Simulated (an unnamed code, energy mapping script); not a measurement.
# CrN in the zinc-blende structure: energy mapping under PBE+U (3.85 eV)

Wanted: the magnetic order of CrN in the zinc-blende structure, its couplings and an estimate of its ordering temperature, by PBE+U (3.85 eV).

Calculated with the unnamed code; PBE with U = 3.85 eV on Cr d, ortho-atomic projectors; plane waves, U on orthogonalised atomic orbitals unless named otherwise, collinear spin, no spin–orbit coupling.

## (1) The structure

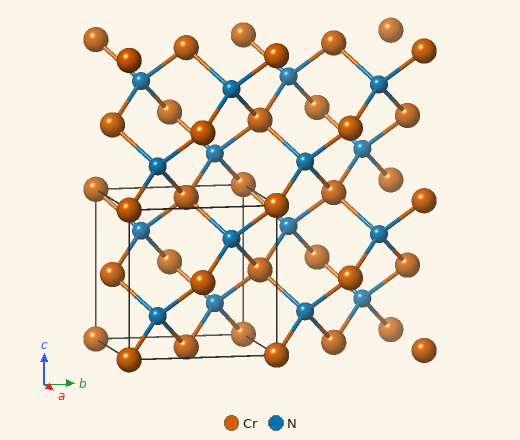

The starting structure, seen slightly off an axis (chromium orange, nitrogen blue). 1×2×2 cells are drawn. This picture shows the conventional cell, with its axes. Bonds to atoms that aren't drawn are left out. Some periodic images of atoms are drawn too.

This cell was built for the study (zincblende prototype, lattice guessed from radii), not taken from an experiment; the compound need not form in this structure.

The cell was relaxed beforehand in the unnamed code under PBE with U = 4.02 eV on Cr d, ortho-atomic projectors, from parallel moments.

A Hubbard U penalises fractional filling of the shell. It raises the cost of virtual hops to the neighbours, so couplings that rest on such hops usually weaken.

## (2) Which atoms carry moments

One run in the crystal's own cell, under PBEsol with U = 3.85 eV on Cr d, ortho-atomic projectors, shows which elements keep a moment. Transition or f elements with 0.3 μB or more enter the spin model; moments induced on other atoms do not.

input.yaml reads:

```yaml
crystal:
  lattice:
    - [0.0, 2.295917389, 2.295917389]
    - [2.295917389, 0.0, 2.295917389]
    - [2.295917389, 2.295917389, 0.0]
  atoms:
    - { symbol: Cr, position: [0.0, 0.0, 0.0], spin: 3.0 }
    - { symbol: "N", position: [0.25, 0.25, 0.25] }
magnetization:
  spin_polarized: true
kpoints:
  mp_grid: { grid: [10, 10, 10] }
hamiltonian:
  xc: pbesol
  hubbard:
    sites: [{ species: Cr, l: d, u_eff: 3.85 }]
    projectors: ortho-atomic
scf:
  occupations: { method: fermi_dirac, width: 0.05 }
output:
  eigenvalues: true
```

On the command line:

```
dft run input.yaml --threads 4 --pin off --max-ram 8192MiB --backend cpu --events-out ev --progress --plain --runs-dir out
```

Numbers of over 12 decimals in the logs are rounded to 6 here.

Log:

```text
Engine: dft, aarch64-unknown-linux-gnu
Pseudopotentials: kind: paw
Pseudopotential: Cr, paw, valence charge 14, recommended cutoff 420 eV (normal), Cr.paw
Pseudopotential: N, paw, valence charge 5, recommended cutoff 420 eV (normal), N.paw
Functional definition: PBEsol
  exchange = pbesol_x
  correlation = pbesol_c
Crystal: 2 atoms, lattice volume = 24.205 Å³
Basis set: ecut = 420 eV, 459 PW (Γ)
Bands: 15, of which v1, the nominal top of the filled ones, is band 10 counted from 1 (9 counted from 0)
Symmetry: 24 space group operations
Space group: F-43m (ITA 216), of the structure as read, at distance tolerance 2.9e-5 Å
Magnetic group: BNS 216.74 (UNI 1576), of the structure as read, at distance tolerance 2.9e-5 Å
k-points: 47 of 1000 (time reversal used)
Non-local potential: Cr, projectors of the file, l = 0: 3, l = 1: 2, l = 2: 3, l = 3: 1
Non-local potential: N, projectors of the file, l = 0: 2, l = 1: 2, l = 2: 1
PAW form: soft (Blöchl's): semilocal exchange-correlation on the pseudo side does not see the compensation charge
PAW frozen core: Cr, regenerated for the run's functional, and the local potential with it (the file was generated under x = pbe(κ = 0.804, μ = 0.219515), c = pbe(β = 0.066725))
PAW frozen core: N, regenerated for the run's functional, and the local potential with it (the file was generated under x = pbe(κ = 0.804, μ = 0.219515), c = pbe(β = 0.066725))
PAW one-centre angular grid: Cr, 590 points (default); XC on 64 Gauss nodes
PAW one-centre angular grid: N, 110 points (default); XC on 64 Gauss nodes
Initial density: superposition of atomic densities (chi_scale 0.1, normalization cell, long waves kept (reshape's long-wave potential 0.00 eV rms))
Starting moments: Σ|m| = 3 μB on 1 of 2 sites
Initial wavefunctions: pseudopotential atomic-orbital guess
Functional: x = pbesol(κ = 0.804, μ = 0.123457), c = pbesol(β = 0.046)
SCF iter   1: F=—  HF=-3725.810326 eV  |F-HF|=—  |Δ(HF+E_count)|=         —  Δρ=7.69e-2 (↑7.69e-2 ↓7.13e-2)  dr2=5.00e0  dr2_m=2.59e-1  M=3.000 μB ∫|m|=3.351 μB  β_m=0.30  ethr=3.10e-3  ⟨swp⟩=3.4  Hψ=6140  notcnv=0
preconditioner: auto → none  [metal: Δε(μ)=0.053 eV  Ē_g=11.172 eV  σ=0.050 eV  W_gap=0.25  n_scr=8 (ndim 8)  ℏωp=25.0 eV  f_vac=0.000  D(μ)=0.95/eV (n_scr^D=8)  sad-step TF]
SCF iter   2: F=—  HF=-3725.318644 eV  |F-HF|=—  |Δ(HF+E_count)|=   4.92e-1  Δρ=4.12e-2 (↑2.38e-2 ↓4.12e-2)  dr2=6.20e-1  dr2_m=1.26e-1  M=3.000 μB ∫|m|=3.557 μB  β_m=1.00  ethr=3.10e-3  ⟨swp⟩=2.7  Hψ=3235  notcnv=0  defer=76
SCF iter   3: F=—  HF=-3725.436832 eV  |F-HF|=—  |Δ(HF+E_count)|=   1.18e-1  Δρ=1.88e-2 (↑1.88e-2 ↓1.51e-2)  dr2=7.40e-2  dr2_m=2.74e-2  M=3.000 μB ∫|m|=3.784 μB  β_m=1.00  ethr=3.10e-3  ⟨swp⟩=2.0  Hψ=2139  notcnv=0  defer=78
[...]
SCF iter  10: F=—  HF=-3725.528579 eV  |F-HF|=—  |Δ(HF+E_count)|=   1.44e-3  Δρ=8.48e-4 (↑8.48e-4 ↓2.85e-4)  dr2=8.05e-5  dr2_m=7.07e-5  M=3.000 μB ∫|m|=3.945 μB  β_m=0.50  ethr=1.56e-7  ⟨swp⟩=3.0  Hψ=3026  notcnv=0  defer=78
SCF iter  11: F=—  HF=-3725.528590 eV  |F-HF|=—  |Δ(HF+E_count)|=   1.14e-5  Δρ=2.99e-4 (↑2.99e-4 ↓2.38e-4)  dr2=2.04e-6  dr2_m=1.55e-5  M=3.000 μB ∫|m|=3.946 μB  β_m=0.65  ethr=1.56e-7  ⟨swp⟩=2.1  Hψ=1742  notcnv=0  defer=78
SCF iter  12: F=—  HF=-3725.528599 eV  |F-HF|=—  |Δ(HF+E_count)|=   8.28e-6  Δρ=5.17e-5 (↑5.17e-5 ↓2.52e-5)  dr2=2.35e-7  dr2_m=3.08e-7  M=3.000 μB ∫|m|=3.948 μB  β_m=0.82  ethr=1.07e-8  ⟨swp⟩=2.5  Hψ=2038  notcnv=0  defer=78
iter 13 did not close the SCF: its close was put off for a magnetic moment that had not settled (scf_convergence_deferred on its scf_iter line)
SCF iter  13: F=-3725.528599 eV  HF=-3725.528599 eV  |F-HF|=7.61e-9  |Δ(HF+E_count)|=   2.98e-7  Δρ=2.29e-5 (↑2.29e-5 ↓1.26e-5)  dr2=6.59e-8  dr2_m=5.67e-8  M=3.000 μB ∫|m|=3.948 μB  β_m=0.91  ethr=5.26e-10  ⟨swp⟩=4.9  Hψ=4147  notcnv=0
SCF iter  14: F=-3725.528599 eV  HF=-3725.528599 eV  |F-HF|=6.33e-9  |Δ(HF+E_count)|=   6.45e-8  Δρ=5.19e-6 (↑5.19e-6 ↓9.53e-7)  dr2=7.65e-9  dr2_m=1.30e-9  M=3.000 μB ∫|m|=3.948 μB  ethr=3.47e-10  ⟨swp⟩=1.1  Hψ=3767  notcnv=0
SCF 1 converged in 14 iterations: F = -3725.528599 eV  dr2 = 7.65e-9
[...]
SCF converged after 14 iterations
Magnetization: 3.0000 μB (11.0000 up, 8.0000 down)
Absolute magnetization: 3.9483 μB (∫|ρ↑−ρ↓|, with the PAW one-centre terms)
Spin contamination: 0.2449 ħ² per cell (⟨S²⟩ above its minimum at these occupations)
Per-site moments (μB) at R_I (Å): [(2.694484, 0.820183), (-0.443503, 0.820183)]
Free energy (F): -3725.528599 eV
Harris-Foulkes:  -3725.528599 eV  (|F-HF|=6.33e-9)
Internal energy: -3725.521962 eV  (E = F + TS)
E sigma→0 (E₀):  -3725.525281 eV
Entropy (-TS):   -0.006637 eV (-3.318 meV/atom)
Fermi energy:    11.598705 eV
--- Per-component energies (eV) ---
  E_band       = -242.750916
  E_kinetic    = 468.269067
  E_local      = -1822.037657  (includes V_loc(G=0)·N_el)
  E_nonlocal   = 129.950933
  E_hartree    = 748.008815
  E_xc         = -195.647031
  E_vxc        = -250.259477  (∫ρ·V_xc dr)
  E_hubbard    = 2.370460  (on-site DFT+U / exact-exchange correction)
  E_vhub       = -4.120777  (the Hubbard potential's part of the band-sum identity)
  E_paw        = -1291.843810  (= ΣΔE_a)
  E_vpaw       = -260.567853  (= ΣTr[D̂ρ^β])
  E_aug_tail   = 0.000536  (compensation charges beyond the density's cutoff)
  E_ewald      = -1764.781372
  E_core_change = 0.188098  (= ΣΔE_core)
  E_smearing   = -0.006637  (= −TS)
  E_closure    = -0.000000  (closes the sum)
  Σ components = -3725.528599   (vs F -3725.528599, Δ=0.00e0)
--- Band table (eV; the first three rows and the last of 94) ---
  k-point 0 ↑: bands = [... 6 lower, 6.1320, 6.1320, 8.4351, 8.4351, 13.3398, 14.7891, 14.7891, 14.7891, ... 1 higher]
  k-point 1 ↑: bands = [... 6 lower, 6.1854, 6.1854, 8.4201, 8.4201, 13.5110, 14.6845, 14.6845, 14.6989, ... 1 higher]
  k-point 2 ↑: bands = [... 6 lower, 6.3005, 6.3005, 8.4378, 8.4378, 13.0333, 14.3845, 14.3845, 15.3390, ... 1 higher]
  k-point 46 ↓: bands = [... 6 lower, 7.5843, 8.1737, 12.7233, 14.4128, 15.6453, 15.6539, 16.5371, 20.8592, ... 1 higher]
Occupation matrices written to <dir>
```

Wall time 2 s (4 threads of Arm Neoverse V1, shared host); peak memory 0.31 GiB; 6.7 s of CPU time.

Reading the cycles: dr2 is the Hartree energy of the density residual (eV), the measure of convergence; HF is the Harris–Foulkes estimate of the energy, which meets the free energy F at convergence.

Spin moment in the sphere by atom:

```
atom  spin moment in the sphere (μB)
 Cr1                            2.69
  N2                           -0.44
```

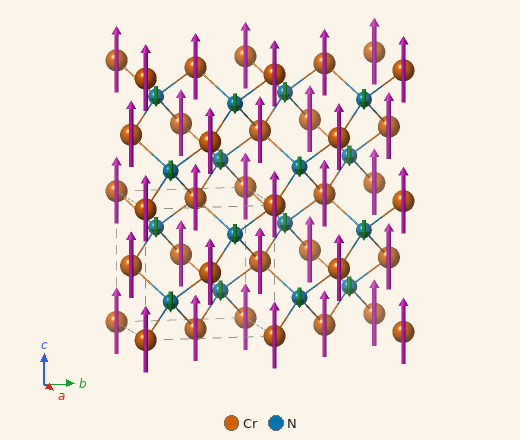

Spin moment in the sphere as arrows, the longest 2.69 μB. Up and down stand for the sign. Arrows give size and sign along the axis of quantisation, drawn up and down the page. Each arrow also spans its atom, so small moments look longer than they are. The two directions have two colours. Bonds to atoms that aren't drawn are left out. 1×2×2 conventional cells are drawn. Some periodic images of atoms are drawn too.

The run ends ferromagnetic; Cr carries the moments.

## (3) Seed run in the crystal's own cell

A corrected shell can settle in several orbital fillings. One parallel run, with an occupation width a fifth wider than the orders use, therefore is to supply the occupation matrices. All orders start from them.

input.yaml, the sections that differ from step 2:

```yaml
kpoints:
  mp_grid: { grid: [14, 14, 14] }
hamiltonian:
  xc: pbe
  hubbard:
    sites: [{ species: Cr, l: d, u_eff: 3.85 }]
    projectors: ortho-atomic
scf:
  occupations: { method: fermi_dirac, width: 0.036 }
# crystal, magnetization, output: as in step 2
```

Log:

```text
[...]
Crystal: 2 atoms, lattice volume = 24.205 Å³
Basis set: ecut = 420 eV, 459 PW (Γ)
Bands: 15, of which v1, the nominal top of the filled ones, is band 10 counted from 1 (9 counted from 0)
Symmetry: 24 space group operations
[...]
k-points: 104 of 2744 (time reversal used)
[...]
Starting moments: Σ|m| = 3 μB on 1 of 2 sites
[...]
SCF iter   1: F=—  HF=-3759.961988 eV  |F-HF|=—  |Δ(HF+E_count)|=         —  Δρ=7.60e-2 (↑7.48e-2 ↓7.60e-2)  dr2=5.38e0  dr2_m=2.46e-1  M=3.000 μB ∫|m|=3.365 μB  β_m=0.30  ethr=3.10e-3  ⟨swp⟩=3.5  Hψ=13629  notcnv=0
[...]
SCF iter  14: F=-3759.643165 eV  HF=-3759.643165 eV  |F-HF|=6.93e-9  |Δ(HF+E_count)|=   4.36e-8  Δρ=5.70e-6 (↑5.70e-6 ↓5.64e-7)  dr2=8.63e-9  dr2_m=1.63e-9  M=3.000 μB ∫|m|=3.958 μB  ethr=1.30e-10  ⟨swp⟩=1.0  Hψ=8055  notcnv=0
SCF 1 converged in 14 iterations: F = -3759.643165 eV  dr2 = 8.63e-9
[...]
SCF converged after 14 iterations
Magnetization: 3.0000 μB (11.0000 up, 8.0000 down)
Absolute magnetization: 3.9576 μB (∫|ρ↑−ρ↓|, with the PAW one-centre terms)
[...]
Per-site moments (μB) at R_I (Å): [(2.707675, 0.820183), (-0.445334, 0.820183)]
Free energy (F): -3759.643165 eV
[...]
Internal energy: -3759.640890 eV  (E = F + TS)
E sigma→0 (E₀):  -3759.642027 eV
Entropy (-TS):   -0.002274 eV (-1.137 meV/atom)
Fermi energy:    11.738949 eV
[...]
--- Band table (eV; the first three rows and the last of 208) ---
  k-point 0 ↑: bands = [... 6 lower, 6.2991, 6.2991, 8.5196, 8.5196, 13.5170, 14.9138, 14.9138, 14.9138, ... 1 higher]
  k-point 1 ↑: bands = [... 6 lower, 6.3265, 6.3265, 8.5116, 8.5116, 13.6292, 14.8456, 14.8596, 14.8596, ... 1 higher]
  k-point 2 ↑: bands = [... 6 lower, 6.3975, 6.3975, 8.5054, 8.5054, 13.6048, 14.7038, 14.7038, 14.9802, ... 1 higher]
  k-point 103 ↓: bands = [... 6 lower, 7.6499, 8.2921, 12.9383, 14.5704, 15.8005, 15.8493, 16.7254, 21.1383, ... 1 higher]
Occupation matrices written to <dir>
```

The job ended after 3.8 s (4 threads; peak memory 0.37 GiB; 14 s of CPU time).

Numbers from this step:

| Item | Value |
| --- | --- |
| final state | ferromagnetic |
| electrons in the corrected shells | 4.596 e |
| largest moment | 2.708 μB |

## (4) Parallel start in cell A (4 atoms)

The parallel order is the zero of energy for this cell and mesh.

input.yaml reads:

```yaml
crystal:
  lattice:
    - [0.0, -2.295917389, -2.295917389]
    - [-2.295917389, 0.0, -2.295917389]
    - [2.295917389, 2.295917389, -4.591834778]
  atoms:
    - { symbol: Cr, position: [0.5, 0.5, 0.5], spin: 3.0 }
    - { symbol: Cr, position: [0.0, 0.0, 0.0], spin: 3.0 }
    - { symbol: "N", position: [0.125, 0.125, 0.625] }
    - { symbol: "N", position: [0.625, 0.625, 0.125] }
magnetization:
  spin_polarized: true
kpoints:
  mp_grid: { grid: [13, 13, 13] }
hamiltonian:
  xc: pbe
  hubbard:
    sites:
      - { species: Cr, l: d, u_eff: 3.85 }
      - { site: 0, l: d, u_eff: 3.85, starting_ns: [{ spin: up, occupation_matrix: cr1_major }, { spin: down, occupation_matrix: cr1_minor }] }
      - { site: 1, l: d, u_eff: 3.85, starting_ns: [{ spin: up, occupation_matrix: cr1_major }, { spin: down, occupation_matrix: cr1_minor }] }
    projectors: ortho-atomic
    occupation_matrices:
      cr1_major:
        matrix:
          - [0.939, 0.0, 0.0, 0.0, 0.0]
          - [0.0, 0.716, 0.0, 0.0, 0.0]
          - [0.0, 0.0, 0.716, 0.0, 0.0]
          - [0.0, 0.0, 0.0, 0.939, 0.0]
          - [0.0, 0.0, 0.0, 0.0, 0.716]
      cr1_minor:
        matrix:
          - [0.068, 0.0, 0.0, 0.0, 0.0]
          - [0.0, 0.145, 0.0, 0.0, 0.0]
          - [0.0, 0.0, 0.145, 0.0, 0.0]
          - [0.0, 0.0, 0.0, 0.068, 0.0]
          - [0.0, 0.0, 0.0, 0.0, 0.145]
scf:
  occupations: { method: fermi_dirac, width: 0.03 }
output:
  eigenvalues: true
  write_density: true
  write_potential: true
  elf: true
  volumetric_format: npy
```

Log:

```text
[...]
Crystal: 4 atoms, lattice volume = 48.409 Å³
Basis set: ecut = 420 eV, 935 PW (Γ)
Bands: 27, of which v1, the nominal top of the filled ones, is band 19 counted from 1 (18 counted from 0)
Symmetry: 12 space group operations
[...]
k-points: 231 of 2197 (time reversal used)
[...]
Starting moments: Σ|m| = 6 μB on 2 of 4 sites
[...]
SCF iter   1: F=—  HF=-7520.511049 eV  |F-HF|=—  |Δ(HF+E_count)|=         —  Δρ=8.29e-2 (↑8.29e-2 ↓7.87e-2)  dr2=1.23e1  dr2_m=5.42e-1  M=6.000 μB ∫|m|=6.669 μB  β_m=0.30  ethr=3.10e-3  ⟨swp⟩=3.6  Hψ=42316  notcnv=0
[...]
spin=Collinear: Kerker preconditioning applied to the charge; magnetization (m = ρ↑ − ρ↓) channel mixes plain (no charge-response kernel on spin).
SCF iter   2: F=—  HF=-7518.961589 eV  |F-HF|=—  |Δ(HF+E_count)|=    1.55e0  Δρ=4.35e-2 (↑2.25e-2 ↓4.35e-2)  dr2=1.28e0  dr2_m=2.79e-1  M=6.000 μB ∫|m|=7.171 μB  β_m=1.00  ethr=3.10e-3  ⟨swp⟩=2.4  Hψ=25606  notcnv=0  defer=579
[...]
SCF iter  13: F=—  HF=-7519.283460 eV  |F-HF|=—  |Δ(HF+E_count)|=   4.30e-4  Δρ=4.16e-4 (↑4.16e-4 ↓7.66e-5)  dr2=1.19e-4  dr2_m=1.35e-5  M=6.000 μB ∫|m|=7.902 μB  β_m=0.30  ethr=1.63e-8  ⟨swp⟩=2.5  Hψ=20265  notcnv=0  defer=606
[...]
spin-set hold released at iteration 13 (settled: charge residual and site-moment steps within their bounds): the magnetisation degrees of freedom join the quasi-Newton model from the next iteration; the mixer history was flushed
SCF iter  14: F=—  HF=-7519.283682 eV  |F-HF|=—  |Δ(HF+E_count)|=   2.22e-4  Δρ=2.25e-4 (↑2.25e-4 ↓7.97e-5)  dr2=2.37e-5  dr2_m=7.47e-6  M=6.000 μB ∫|m|=7.903 μB  β_m=0.59  ethr=1.63e-8  ⟨swp⟩=2.0  Hψ=20714  notcnv=0  defer=606
[...]
SCF iter  17: F=-7519.283933 eV  HF=-7519.283933 eV  |F-HF|=1.37e-8  |Δ(HF+E_count)|=   2.78e-6  Δρ=9.84e-6 (↑8.68e-6 ↓9.84e-6)  dr2=4.31e-8  dr2_m=2.50e-8  M=6.000 μB ∫|m|=7.912 μB  ethr=2.63e-10  ⟨swp⟩=4.3  Hψ=41867  notcnv=0
the search or the solves at the SCF's close seem to have found levels that the self-consistency loop had missed (the run counts 3). By its estimate they hold under 1e-12 electrons; where the run keeps them, the occupations were computed again with them
SCF 1 converged in 17 iterations: F = -7519.283933 eV  dr2 = 4.31e-8
[...]
SCF converged after 17 iterations
Magnetization: 6.0000 μB (22.0000 up, 16.0000 down)
Absolute magnetization: 7.9117 μB (∫|ρ↑−ρ↓|, with the PAW one-centre terms)
[...]
Per-site moments (μB) at R_I (Å): [(2.707175, 0.820183), (2.707175, 0.820183), (-0.444867, 0.820183), (-0.444867, 0.820183)]
Free energy (F): -7519.283933 eV
[...]
Internal energy: -7519.279687 eV  (E = F + TS)
E sigma→0 (E₀):  -7519.281810 eV
Entropy (-TS):   -0.004246 eV (-1.062 meV/atom)
Fermi energy:    11.752102 eV
[...]
--- Specified on-site occupations, and those of the state reported ---
  electrons in the specified blocks: 9.1940 specified, 9.1915 found
  site 0 (l=d) ↑: largest change of an orbital's occupation 0.0008; electrons 4.0260 specified, 4.0245 found; spectral distance 0.0013
[...]
site 1 (l=d) ↓: largest change of an orbital's occupation 0.0004; electrons 0.5710 specified, 0.5712 found; spectral distance 0.0008
[...]
--- Band table (eV; the first three rows and the last of 462) ---
  k-point 0 ↑: bands = [... 15 lower, 6.5195, 8.5195, 8.5195, 9.1238, 9.1238, 10.5024, 13.4175, 13.4175, ... 4 higher]
  k-point 1 ↑: bands = [... 15 lower, 6.5217, 8.5168, 8.5168, 9.0999, 9.0999, 10.5756, 13.4493, 13.4493, ... 4 higher]
  k-point 2 ↑: bands = [... 15 lower, 6.5274, 8.5105, 8.5105, 9.0331, 9.0331, 10.7844, 13.5400, 13.5400, ... 4 higher]
  k-point 230 ↓: bands = [... 15 lower, 8.3585, 13.3386, 13.3979, 14.8842, 15.0024, 15.2838, 15.3917, 16.2778, ... 4 higher]
Occupation matrices written to <dir>
```

Elapsed: 32 s, on 4 threads; peak memory 0.86 GiB; 2 min of CPU time.

Spin moment in the sphere by atom:

```
atom  spin moment in the sphere (μB)
 Cr1                            2.71
 Cr2                            2.71
  N3                           -0.44
  N4                           -0.44
```

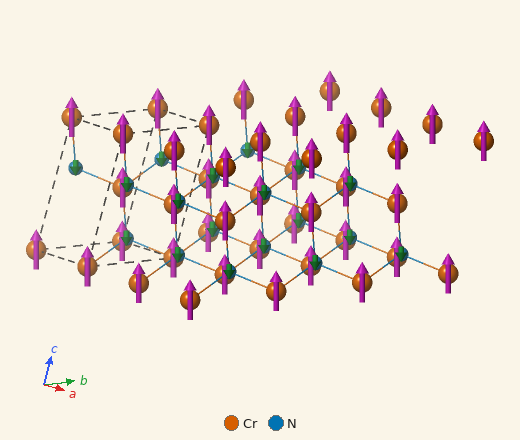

Spin moment in the sphere as arrows, the longest 2.71 μB. Up and down stand for the sign. Arrows give size and sign along the axis of quantisation, drawn up and down the page. Each arrow also spans its atom, so small moments look longer than they are. The two directions have two colours. Bonds to atoms that aren't drawn are left out. 3×3×1 cells are drawn. Some periodic images of atoms are drawn too.

The run ends ferromagnetic.

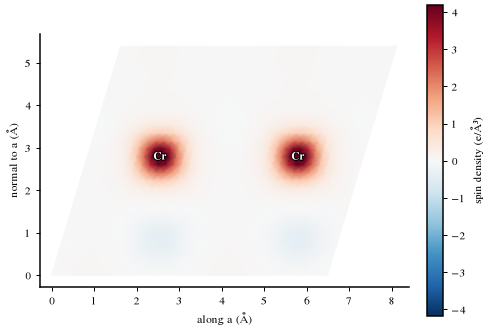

Spin density in the ac plane at fractional y = 0.000, with atoms of Cr within 0.2 Å of it. The map starts off the cell's origin, so that atoms lie inside it.

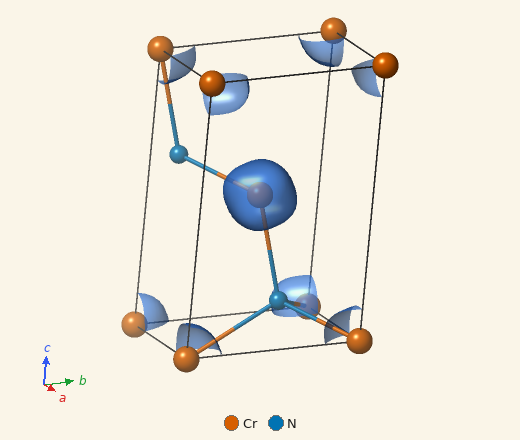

Surface of spin density = 0.73 e/Å³, which holds about 50 % of the integral of its size. Bonds to atoms that aren't drawn are left out.

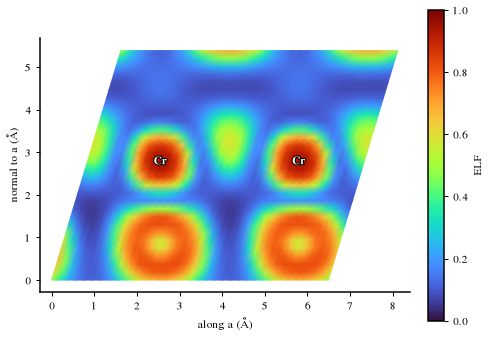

ELF in the ac plane at fractional y = 0.000, with atoms of Cr within 0.2 Å of it. It is the smooth field of the valence electrons, not physical close to the nuclei. The map starts off the cell's origin, so that atoms lie inside it.

(Part 1 of 3 ends here.)

[Logs and program files are shortened in this print: banners, set-up blocks, solver, clock and traceback lines can be left out without a mark of their own.]

[Logs are printed without paths, hosts, clocks, repeated set-up lines and the standing remarks that a program may print on its own settings, such as how far it seeks lower states.]

[Hosts, paths, dates, database ids (printed as entryN), source tags and the programs' standing remarks are cut or masked in the printed files.]

[Where a cell is said to come from a database of computed structures, the database is the Materials Project.]
